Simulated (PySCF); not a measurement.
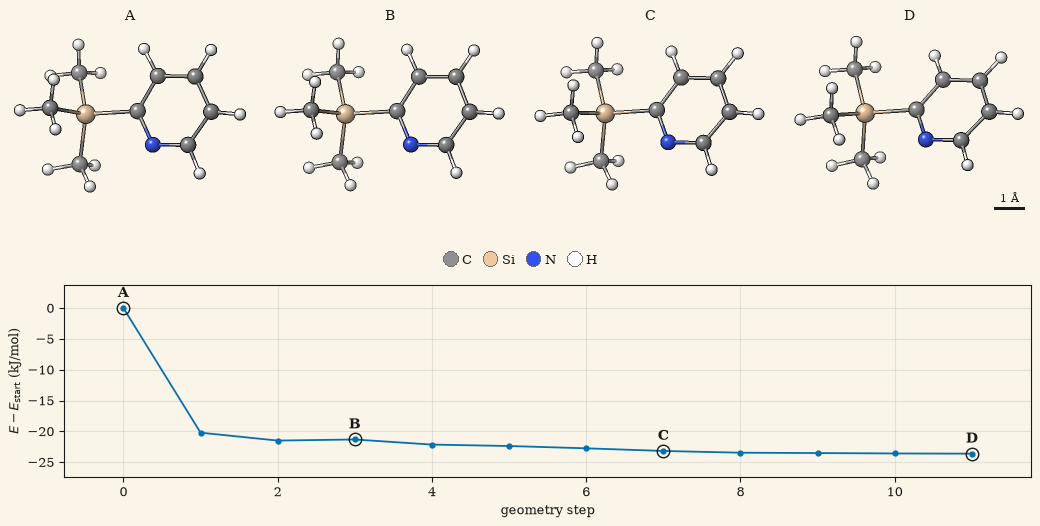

Frames of a relaxation of C₈H₁₃NSi, marked on the history of the run. The picture is a ball-and-stick view, seen at a tilt.

The start comes from GFN2-xTB. Its atoms were then displaced at random by about 0.01 Å.

All numbers below come from PBE0-D3(BJ)/def2-SVP geometry optimisation, gas phase in PySCF. 

Describe the path.

Answer. The energy falls by 23.6 kJ/mol in 11 geometry steps. The atom that moves furthest after the best rigid fit is an H atom (1.01 Å). By element the largest moves are H 1.01 Å, C 0.55 Å, N 0.54 Å, Si 0.05 Å. Some distances before and after: C–H 1.055 → 1.101 Å, C–H 1.132 → 1.102 Å, C–Si 1.911 → 1.883 Å, C–N 1.326 → 1.346 Å. Bond angles that change, for instance: H–C–H 105.1° → 107.9°, Si–C–H 111.7° → 109.1°, H–C–H 105.5° → 107.6°. Among other motions, torsion angles change about C–Si by about 35°. From step 0 to 3: an H atom moves most (0.33 Å), energy −21.3 kJ/mol. From step 3 to 7: an H atom moves most (0.32 Å), energy −1.86 kJ/mol. From step 7 to 11: an H atom moves most (0.37 Å), energy −0.44 kJ/mol.

```csv
step,"E − E(0), kJ/mol"
0,0.00
1,-20.22
2,-21.50
3,-21.32
4,-22.15
5,-22.38
6,-22.75
7,-23.18
8,-23.47
9,-23.52
10,-23.59
11,-23.62
```

Time and hardware: the PBE0-D3(BJ)/def2-SVP geometry optimisation behind this (23 atoms in its input) needed 4.6 min of wall time on one thread of Intel Xeon Platinum 8488C, with a peak memory of 0.93 GiB. The host was shared with other jobs.
